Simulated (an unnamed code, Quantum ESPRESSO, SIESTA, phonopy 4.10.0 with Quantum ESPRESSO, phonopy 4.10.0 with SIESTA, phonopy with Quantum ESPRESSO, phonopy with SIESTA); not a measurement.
# BaY (Pm-3m): what a setting does to phonons from forces

Aim: how the phonons of BaY (Pm-3m) from displaced cells move with one setting.

Program: Quantum ESPRESSO 7.5. Level of theory: DFT LDA, plane waves, GBRV ultrasoft pseudopotentials (first level). Results are calculated unless marked as measured.

The structure was built from a prototype and need not be the compound's stable phase.

## (1) The starting structure

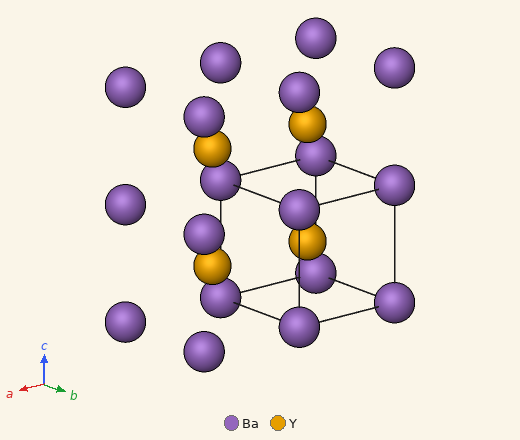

Start, viewed from a free direction; barium purple, yttrium orange. 2×1×2 cells are drawn. Some periodic images of atoms are drawn too.

Coordinates:

```cif
data_structure
_symmetry_space_group_name_H-M 'Pm-3m'
_symmetry_Int_Tables_number 221
_cell_length_a 4.6360
_cell_length_b 4.6360
_cell_length_c 4.6360
_cell_angle_alpha 90.000
_cell_angle_beta 90.000
_cell_angle_gamma 90.000
_cell_volume 99.64
loop_
_atom_site_label
_atom_site_type_symbol
_atom_site_symmetry_multiplicity
_atom_site_Wyckoff_symbol
_atom_site_fract_x
_atom_site_fract_y
_atom_site_fract_z
_atom_site_occupancy
Ba1 Ba 1 a 0.00000 0.00000 0.00000 1
Y1 Y 1 b 0.50000 0.50000 0.50000 1
```

## (2) A first look

A cheap run with smearing and empty bands tells whether the crystal has a gap, which sets the smearing width and the k meshes later on.

This step: DFT LDA, scalar-relativistic, plane waves, PAW; PAW set soft_1 (unnamed code).

Contents of input.yaml:

```yaml
crystal:
  lattice:
    - [4.63602, 0.0, 0.0]
    - [0.0, 4.63602, 0.0]
    - [0.0, 0.0, 4.63602]
  atoms:
    - { symbol: Ba, position: [0.0, 0.0, 0.0] }
    - { symbol: "Y", position: [0.5, 0.5, 0.5] }
kpoints:
  mp_grid: { grid: [4, 4, 4] }
hamiltonian:
  xc: lda
  pseudopotentials: { kind: paw, paw: { folder: soft_1 }, xc_functional: pbe }
scf:
  occupations: { method: gaussian, width: 0.1 }
output:
  forces: true
  stress: true
  eigenvalues: true
```

Started as:

```bash
$ dft run input.yaml --threads 2 --pin off --max-ram 5120MiB --backend cpu --events-out ev --progress --plain --runs-dir out
```

Numbers of over 12 decimals in the logs are rounded to 6 here.

The program printed:

```text
Engine: dft, aarch64-unknown-linux-gnu
Pseudopotentials: kind: paw
Pseudopotential: Ba, paw, valence charge 10, recommended cutoff 420 eV (normal), soft_1/Ba.paw
Pseudopotential: Y, paw, valence charge 11, recommended cutoff 420 eV (normal), soft_1/Y.paw
Functional definition: SPW92
  exchange = slater_x
  correlation = pw_c
Crystal: 2 atoms, lattice volume = 99.641 Å³
Basis set: ecut = 420 eV, 1935 PW (Γ)
Bands: 15, of which v1, the nominal top of the filled ones, is band 11 counted from 1 (10 counted from 0)
Symmetry: 48 space group operations
Space group: Pm-3m (ITA 221), of the structure as read, at distance tolerance 4.6e-5 Å
k-points: 10 of 64
Non-local potential: Ba, projectors of the file, l = 0: 3, l = 1: 2, l = 2: 2, l = 3: 2
Non-local potential: Y, projectors of the file, l = 0: 3, l = 1: 2, l = 2: 2, l = 3: 1
[...]
E_ewald      = -1247.801326
  E_core_change = 0.612105  (= ΣΔE_core)
  E_smearing   = -0.028600  (= −TS)
  E_closure    = -0.000000  (closes the sum)
  Σ components = -9524.298123   (vs F -9524.298123, Δ=0.00e0)
--- Forces (eV/Å), atoms counted from 1 ---
  atom   1  Ba    -0.00000000     0.00000000    -0.00000000
  atom   2  Y      0.00000000     0.00000000    -0.00000000
  max |Σ_I F_I| component: 1.13e-29 eV/Å
--- Stress (GPa, compression-positive) ---
       -3.761275       0.000000       0.000000
        0.000000      -3.761275       0.000000
        0.000000       0.000000      -3.761275
  P = ⅓ Tr σ = -3.7613 GPa (-37.613 kbar)
--- Band table (eV; the first three rows and the last of 10) ---
  k-point 0: bands = [... 7 lower, -6.8809, 2.9044, 5.6406, 5.6406, 7.7211, 7.7211, 7.7211, 9.5061]
  k-point 1: bands = [... 7 lower, -6.8748, 3.5288, 5.8630, 5.9694, 7.6162, 7.6162, 7.9047, 8.6055]
  k-point 2: bands = [... 7 lower, -6.8687, 4.8870, 5.1335, 6.6058, 7.5418, 7.5850, 7.5850, 8.1437]
  k-point 9: bands = [... 7 lower, -7.0373, 6.3392, 6.3392, 6.3392, 6.8403, 6.8403, 6.8403, 8.2946]
[key lines of the parts left out:]
SCF converged after 7 iterations
Free energy (F): -9524.298123 eV
Fermi energy:    6.417284 eV
```

Run time: 0.55 s. Hardware: 2 threads of Arm Neoverse V2, shared host; peak memory 0.3 GiB.

Numbers from this step:

```
pressure          : -3.761 GPa
volume per atom   : 49.82 Å³
gap on the k-mesh : 0 eV
```

No gap opens on this mesh, so smearing is kept; the start stands at -3.8 GPa.

## (3) Relaxing the cell, Quantum ESPRESSO LDA

A level has its own equilibrium cell, which is sought here; levels that aren't relaxed below take the first one's cell. Plane waves with GBRV ultrasoft potentials: the basis doesn't move with the atoms and converges with the cutoff.

This step: DFT LDA, plane waves, GBRV ultrasoft pseudopotentials (Quantum ESPRESSO 7.5).

Contents of relax.py:

```python
import os
import numpy as np
from ase.io import read, write
from ase.calculators.espresso import Espresso, EspressoProfile
from ase.constraints import FixSymmetry
from ase.optimize import BFGS
from ase.filters import FrechetCellFilter

def calculator(label):
    return Espresso(profile=EspressoProfile(command='mpirun -n 2 pw.x -nk 2', pseudo_dir=os.path.abspath('pseudo')), directory=label,
                    pseudopotentials={'Ba': 'Ba.upf', 'Y': 'Y.upf'}, kpts=(10, 10, 10),
                    input_data=dict(ecutwfc=54.0, ecutrho=324.0, occupations='smearing', smearing='fd', degauss=0.00735, conv_thr=1e-10,
                                    mixing_beta=0.7, electron_maxstep=200, tprnfor=True, tstress=True))

atoms = read('POSCAR')
atoms.set_constraint(FixSymmetry(atoms, symprec=1e-3))
atoms.calc = calculator('relax')
opt = BFGS(FrechetCellFilter(atoms), trajectory='relax.traj')
if not opt.run(fmax=0.002, steps=80):
    raise RuntimeError('relaxation not converged')
print('cell', atoms.cell.cellpar().round(4), 'volume per atom', round(atoms.get_volume() / len(atoms), 4))
```

Contents of POSCAR:

```
Ba Y 
 1.0000000000000000
     4.6360200000000003    0.0000000000000000    0.0000000000000000
     0.0000000000000000    4.6360200000000003    0.0000000000000000
     0.0000000000000000    0.0000000000000000    4.6360200000000003
 Ba  Y  
   1   1
Direct
  0.0000000000000000  0.0000000000000000  0.0000000000000000
  0.4999999999999999  0.4999999999999999  0.4999999999999999
```

Started as:

```bash
$ python relax.py
```

The program printed:

```text
[clock times left out]
Step          Energy          fmax
BFGS:    0    -2219.120978        1.191784
BFGS:    1    -2219.178998        1.096410
BFGS:    2    -2219.440357        0.275271
BFGS:    3    -2219.454822        0.043514
BFGS:    4    -2219.454984        0.001469
cell [ 4.2395  4.2395  4.2395 90.     90.     90.    ] volume per atom 38.0985
```

Step by step:

```csv
step,energy less that of the first step (eV),volume (Å³)
1,0.0000,99.64
2,-0.0580,97.13
3,-0.3194,72.42
4,-0.3338,76.81
5,-0.3340,76.20
```

```csv
"conventional cell, symmetrised",before,after,change
a (Å),4.636,4.239,-8.6 %
b (Å),4.636,4.239,-8.6 %
c (Å),4.636,4.239,-8.6 %
volume (Å³/atom),49.82,38.10,-23.5 %
```

Final coordinates:

```
CELL_PARAMETERS angstrom
4.23948 0.00000 0.00000
0.00000 4.23948 0.00000
0.00000 0.00000 4.23948
ATOMIC_POSITIONS crystal
Ba 0.00000 0.00000 0.00000
Y 0.50000 0.50000 0.50000
```

Numbers from this step:

- volume per atom: 38.10 Å³

The cutoff is raised for this step, since the stress converges more slowly than the forces and a low one would shrink the cell.

## (4) Displaced cells, Quantum ESPRESSO LDA (own cell)

At the zone centre all cells move alike, so single atoms of the unit cell are moved, by 0.02 Å along the few directions that symmetry leaves unlike. A plane-wave run of another program serves as the yardstick of the series.

Contents of forces.py:

```python
import os
import numpy as np
from ase.io import read, write
from ase.calculators.espresso import Espresso, EspressoProfile
from glob import glob

def calculator(label):
    return Espresso(profile=EspressoProfile(command='mpirun -n 2 pw.x -nk 2', pseudo_dir=os.path.abspath('pseudo')), directory=label,
                    pseudopotentials={'Ba': 'Ba.upf', 'Y': 'Y.upf'}, kpts=(10, 10, 10),
                    input_data=dict(ecutwfc=40.0, ecutrho=240.0, occupations='smearing', smearing='fd', degauss=0.00735, conv_thr=1e-10,
                                    mixing_beta=0.7, electron_maxstep=200, tprnfor=True, tstress=False))

forces = []
for name in sorted(glob('POSCAR-*')):
    atoms = read(name, format='vasp')
    atoms.calc = calculator(name.replace('POSCAR', 'disp'))
    forces.append(atoms.get_forces())
    print(name, 'energy', round(atoms.get_potential_energy(), 6), 'eV  largest force', round(float(abs(forces[-1]).max()), 5), 'eV/A', flush=True)
np.save('forces.npy', np.array(forces))
```

Contents of POSCAR:

```
Ba Y 
 1.0000000000000000
     4.2394788999999999    0.0000000000000000    0.0000000000000000
     0.0000000000000000    4.2394788999999999    0.0000000000000000
     0.0000000000000000    0.0000000000000000    4.2394788999999999
 Ba  Y  
   1   1
Direct
  0.0000000000000000  0.0000000000000000  0.0000000000000000
  0.5000000000000000  0.5000000000000000  0.5000000000000000
```

Contents of displace.py:

```python
import phonopy
from phonopy.interface.calculator import read_crystal_structure, write_supercells_with_displacements

cell, info = read_crystal_structure('POSCAR', interface_mode='vasp')
ph = phonopy.Phonopy(cell, supercell_matrix=[1, 1, 1], primitive_matrix='P')
ph.generate_displacements(distance=0.02)
write_supercells_with_displacements('vasp', ph.supercell, ph.supercells_with_displacements)
ph.save('phonopy_disp.yaml')
print(len(ph.supercells_with_displacements), 'displaced supercells of', len(ph.supercell), 'atoms')
```

Started as:

```bash
$ python displace.py
$ python forces.py
```

The program printed:

```text
POSCAR-001 energy -2219.447014 eV  largest force 0.04272 eV/A
POSCAR-002 energy -2219.447122 eV  largest force 0.04273 eV/A
```

The largest force component is 0.043 eV/Å. The forces are taken at 40 Ry, well under the cutoff of the relaxation, so they carry a larger basis error.

## (5) Force constants by phonopy, Quantum ESPRESSO LDA (own cell)

Forces over shifts give the constants, symmetry fills in the rest, and the drift of the forces is removed so that the acoustic modes vanish at Γ.

Contents of phonons.py:

```python
import numpy as np
import phonopy

ph = phonopy.load('phonopy_disp.yaml', produce_fc=False, is_nac=False)
f = np.load('forces.npy')
ph.forces = f - f.mean(axis=1, keepdims=True)
ph.produce_force_constants()
ph.symmetrize_force_constants()
ph.run_qpoints([[0, 0, 0]])
print('THz', np.round(ph.qpoints.frequencies[0], 3))
ph.set_irreps([0, 0, 0], degeneracy_tolerance=0.05)
ph.show_irreps()
```

Started as:

```bash
$ python phonons.py
```

The program printed:

```text
THz [-0.    0.    0.    3.11  3.11  3.11]

-------------------------------
  Irreducible representations
-------------------------------
q-point: [0. 0. 0.]
Point group: m-3m
Point group at q-point: m-3m

Original rotation matrices:

     1         2         3         4         5         6
 --------  --------  --------  --------  --------  --------
  1  0  0  -1  0  0   0 -1  0   0  1  0  -1  0  0   1  0  0
  0  1  0   0 -1  0   1  0  0  -1  0  0   0 -1  0   0  1  0
  0  0  1   0  0 -1   0  0  1   0  0 -1   0  0  1   0  0 -1

     7         8         9        10        11        12
 --------  --------  --------  --------  --------  --------
  0  1  0   0 -1  0   1  0  0  -1  0  0   0 -1  0   0  1  0
 -1  0  0   1  0  0   0 -1  0   0  1  0  -1  0  0   1  0  0
  0  0  1   0  0 -1   0  0 -1   0  0  1   0  0 -1   0  0  1

    13        14        15        16        17        18
 --------  --------  --------  --------  --------  --------
 -1  0  0   1  0  0   0  1  0   0 -1  0   0  0  1   0  0 -1
  0  1  0   0 -1  0   1  0  0  -1  0  0   1  0  0  -1  0  0
  0  0 -1   0  0  1   0  0 -1   0  0  1   0  1  0   0 -1  0

    19        20        21        22        23        24
 --------  --------  --------  --------  --------  --------
  0  0  1   0  0 -1   0  0  1   0  0 -1   0  0  1   0  0 -1
  0 -1  0   0  1  0  -1  0  0   1  0  0   0  1  0   0 -1  0
  1  0  0  -1  0  0   0 -1  0   0  1  0  -1  0  0   1  0  0

    25        26        27        28        29        30
 --------  --------  --------  --------  --------  --------
  0  0 -1   0  0  1   0  0 -1   0  0  1   0  0 -1   0  0  1
  1  0  0  -1  0  0   0 -1  0   0  1  0  -1  0  0   1  0  0
  0 -1  0   0  1  0  -1  0  0   1  0  0   0  1  0   0 -1  0

    31        32        33        34        35        36
 --------  --------  --------  --------  --------  --------
  0  0 -1   0  0  1   0  1  0   0 -1  0   1  0  0  -1  0  0
[...]
37        38        39        40        41        42
 --------  --------  --------  --------  --------  --------
[...]
43        44        45        46        47        48
 --------  --------  --------  --------  --------  --------
[...]
Transformation matrix:

 1.000  0.000  0.000
 0.000  1.000  0.000
 0.000  0.000  1.000

Rotation matrices after transformation matrix:

     E         i        C4        S4       C4^2       sgh
 --------  --------  --------  --------  --------  --------
[...]
C4        S4       C4^2       sgh       C2        sgd
 --------  --------  --------  --------  --------  --------
[...]
C4^2       sgh       C2        sgd       C3        S6
 --------  --------  --------  --------  --------  --------
[...]
C2        sgd       C3        S6        C4        S4
 --------  --------  --------  --------  --------  --------
[...]
C3        S6        C2        sgd       C3        S6
 --------  --------  --------  --------  --------  --------
[...]
C4        S4        C3        S6        C4        S4
 --------  --------  --------  --------  --------  --------
[...]
0  1  0   0 -1  0   0  0  1   0  0 -1   0  0  1   0  0 -1
  1  0  0  -1  0  0   1  0  0  -1  0  0   0 -1  0   0  1  0

    C3        S6        C2        sgd       C3        S6
 --------  --------  --------  --------  --------  --------
  0 -1  0   0  1  0  -1  0  0   1  0  0   0 -1  0   0  1  0
  0  0  1   0  0 -1   0  0  1   0  0 -1   0  0 -1   0  0  1
 -1  0  0   1  0  0   0  1  0   0 -1  0   1  0  0  -1  0  0

    C2        sgd       C3        S6        C4        S4
 --------  --------  --------  --------  --------  --------
 -1  0  0   1  0  0   0  1  0   0 -1  0   1  0  0  -1  0  0
  0  0 -1   0  0  1   0  0 -1   0  0  1   0  0 -1   0  0  1
  0 -1  0   0  1  0  -1  0  0   1  0  0   0  1  0   0 -1  0

Character table:

  1 (  -0.000): T1u
    ( 3,   0.0) ( 3, 180.0) ( 1,   0.0) ( 1, 180.0) ( 1, 180.0) ( 1,   0.0)
    ( 1,   0.0) ( 1, 180.0) ( 1, 180.0) ( 1,   0.0) ( 1, 180.0) ( 1,   0.0)
    ( 1, 180.0) ( 1,   0.0) ( 1, 180.0) ( 1,   0.0) ( 0,   0.0) ( 0,   0.0)
    ( 1, 180.0) ( 1,   0.0) ( 0,   0.0) ( 0,   0.0) ( 1,   0.0) ( 1, 180.0)
    ( 0,   0.0) ( 0,   0.0) ( 1, 180.0) ( 1,   0.0) ( 0,   0.0) ( 0,   0.0)
    ( 1,   0.0) ( 1, 180.0) ( 0,   0.0) ( 0,   0.0) ( 1,   0.0) ( 1, 180.0)
    ( 0,   0.0) ( 0,   0.0) ( 1, 180.0) ( 1,   0.0) ( 0,   0.0) ( 0,   0.0)
    ( 1, 180.0) ( 1,   0.0) ( 0,   0.0) ( 0,   0.0) ( 1,   0.0) ( 1, 180.0)

  4 (   3.110): T1u
    ( 3,   0.0) ( 3, 180.0) ( 1,   0.0) ( 1, 180.0) ( 1, 180.0) ( 1,   0.0)
    ( 1,   0.0) ( 1, 180.0) ( 1, 180.0) ( 1,   0.0) ( 1, 180.0) ( 1,   0.0)
    ( 1, 180.0) ( 1,   0.0) ( 1, 180.0) ( 1,   0.0) ( 0,   0.0) ( 0,   0.0)
    ( 1, 180.0) ( 1,   0.0) ( 0,   0.0) ( 0,   0.0) ( 1,   0.0) ( 1, 180.0)
    ( 0,   0.0) ( 0,   0.0) ( 1, 180.0) ( 1,   0.0) ( 0,   0.0) ( 0,   0.0)
    ( 1,   0.0) ( 1, 180.0) ( 0,   0.0) ( 0,   0.0) ( 1,   0.0) ( 1, 180.0)
    ( 0,   0.0) ( 0,   0.0) ( 1, 180.0) ( 1,   0.0) ( 0,   0.0) ( 0,   0.0)
    ( 1, 180.0) ( 1,   0.0) ( 0,   0.0) ( 0,   0.0) ( 1,   0.0) ( 1, 180.0)
```

Numbers from this step:

- highest optical zone-centre mode (no LO-TO term): 103.8 cm⁻¹
- lowest optical zone-centre mode: 103.8 cm⁻¹

No LO-TO term; unit eigenvectors of the mass-weighted matrix. Modes at Γ, with each element's share of the kinetic energy:

```csv
mode,frequency (cm⁻¹),symmetry,Ba %,Y %
1,0.0,T1u,61,39
2,0.0,T1u,61,39
3,0.0,T1u,61,39
4,103.8,T1u,39,61
5,103.8,T1u,39,61
6,103.8,T1u,39,61
```

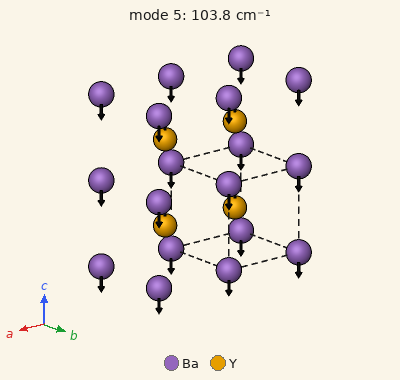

Displacement patterns of mode 5 at Γ; arrows are exaggerated. 2×1×2 cells are drawn. Some periodic images of atoms are drawn too.

The lowest optical mode at Γ lies at 104 cm⁻¹.

## (6) Displaced cells, cutoff 600 Ry

The cutoff sets the plane-wave basis or, with atomic orbitals, the real-space grid on which the energy ripples as atoms move; second derivatives magnify both errors, so it is scanned. Strictly confined atomic orbitals (DZP) keep the basis small; forces then carry an error of the basis and a ripple from the real-space grid.

This step: DFT LDA, numerical atomic orbitals (DZP), PseudoDojo norm-conserving pseudopotentials converted to PSML (SIESTA 5.4.2).

Contents of forces.py:

```python
import os
import numpy as np
from ase.io import read, write
from ase.units import Rydberg
from ase.calculators.siesta import Siesta
from ase.calculators.siesta.parameters import Species
from glob import glob

def calculator(label):
    return Siesta(label='siesta', directory=label, command='mpirun -n 2 siesta < PREFIX.fdf > PREFIX.out', xc='PW92', basis_set='DZP',
                  energy_shift=0.002 * Rydberg, mesh_cutoff=600 * Rydberg, spin='non-polarized', pseudo_path=os.path.abspath('pseudo'), symlink_pseudos=True,
                  species=[Species(symbol=e, basis_set='DZP', pseudopotential=e + '.psml') for e in ['Ba', 'Y']],
                  fdf_arguments={'kgrid.MonkhorstPack': ['10 0 0 0.0', '0 10 0 0.0', '0 0 10 0.0'], 'SCF.DM.Tolerance': 1e-6, 'MaxSCFIterations': 200, 'SCF.MustConverge': True,
                                 'ElectronicTemperature': '0.1 eV', 'SCF.Mixer.Weight': 0.2, 'SCF.Mixer.History': 8, 'Diag.ParallelOverK': True})

forces = []
for name in sorted(glob('POSCAR-*')):
    atoms = read(name, format='vasp')
    atoms.calc = calculator(name.replace('POSCAR', 'disp'))
    forces.append(atoms.get_forces())
    print(name, 'energy', round(atoms.get_potential_energy(), 6), 'eV  largest force', round(float(abs(forces[-1]).max()), 5), 'eV/A', flush=True)
np.save('forces.npy', np.array(forces))
```

POSCAR is that of step 4.

displace.py is that of step 4.

Started as:

```bash
$ python displace.py
$ python forces.py
```

The program printed:

```text
POSCAR-001 energy -1875.054438 eV  largest force 0.0745 eV/A
POSCAR-002 energy -1875.054431 eV  largest force 0.0744 eV/A
```

The largest force component is 0.074 eV/Å.

## (7) From forces to phonons, cutoff 600 Ry

phonons.py is that of step 5.

Started as:

```bash
$ python phonons.py
```

The program printed:

```text
THz [0.    0.    0.    4.105 4.105 4.105]

-------------------------------
  Irreducible representations
-------------------------------
q-point: [0. 0. 0.]
Point group: m-3m
Point group at q-point: m-3m

Original rotation matrices:

     1         2         3         4         5         6
 --------  --------  --------  --------  --------  --------
  1  0  0  -1  0  0   0 -1  0   0  1  0  -1  0  0   1  0  0
  0  1  0   0 -1  0   1  0  0  -1  0  0   0 -1  0   0  1  0
  0  0  1   0  0 -1   0  0  1   0  0 -1   0  0  1   0  0 -1

     7         8         9        10        11        12
 --------  --------  --------  --------  --------  --------
[...]
13        14        15        16        17        18
 --------  --------  --------  --------  --------  --------
[...]
37        38        39        40        41        42
[...]
43        44        45        46        47        48
[...]
Transformation matrix:

 1.000  0.000  0.000
 0.000  1.000  0.000
 0.000  0.000  1.000

Rotation matrices after transformation matrix:

[...]
C4        S4       C4^2       sgh       C2        sgd
[...]
C4^2       sgh       C2        sgd       C3        S6
[...]
C2        sgd       C3        S6        C4        S4
[...]
C3        S6        C2        sgd       C3        S6
[...]
C4        S4        C3        S6        C4        S4
[...]
C3        S6        C2        sgd       C3        S6
 --------  --------  --------  --------  --------  --------
[...]
C2        sgd       C3        S6        C4        S4
 --------  --------  --------  --------  --------  --------
[...]
0  0 -1   0  0  1   0  0 -1   0  0  1   0  0 -1   0  0  1
  0 -1  0   0  1  0  -1  0  0   1  0  0   0  1  0   0 -1  0

Character table:

  1 (   0.000): T1u
    ( 3,   0.0) ( 3, 180.0) ( 1,   0.0) ( 1, 180.0) ( 1, 180.0) ( 1,   0.0)
    ( 1,   0.0) ( 1, 180.0) ( 1, 180.0) ( 1,   0.0) ( 1, 180.0) ( 1,   0.0)
    ( 1, 180.0) ( 1,   0.0) ( 1, 180.0) ( 1,   0.0) ( 0,   0.0) ( 0,   0.0)
[...]
4 (   4.105): T1u
[...]
( 0,   0.0) ( 0,   0.0) ( 1, 180.0) ( 1,   0.0) ( 0,   0.0) ( 0,   0.0)
    ( 1, 180.0) ( 1,   0.0) ( 0,   0.0) ( 0,   0.0) ( 1,   0.0) ( 1, 180.0)
```

The highest optical mode goes from 104 cm⁻¹ in the first run to 137 cm⁻¹ in the same cell.

## (8) Side by side: Quantum ESPRESSO LDA GBRV ultrasoft 40 (own cell) and SIESTA LDA DZP, grid 600 Ry

Both runs label their modes, so like is set beside like.

Numbers from this step:

```yaml
root_mean_square_difference: 33.18 cm⁻¹
largest_difference: 33.18 cm⁻¹
```

Optical modes, paired by symmetry label. Frequencies side by side, by row:

```csv
q (reciprocal lattice),mode,Quantum ESPRESSO LDA GBRV ultrasoft 40 (own cell) (cm⁻¹),"SIESTA LDA DZP, grid 600 Ry (cm⁻¹)"
0 0 0,4,103.8,136.9
0 0 0,5,103.8,136.9
0 0 0,6,103.8,136.9
```

The largest difference on the solved modes is 33.2 cm⁻¹, 32 % of the first level's highest frequency, on a mode that goes from 104 to 137 cm⁻¹.

(Continued in part 2 of 2.)

[Host names and launcher messages were left out of these logs when they were recorded.]

[Logs are printed without paths, hosts, clocks, repeated set-up lines and the standing remarks that a program may print on its own settings, such as how far it seeks lower states.]

[Hosts, paths, dates, database ids (printed as entryN), source tags and the programs' standing remarks are cut or masked in the printed files.]
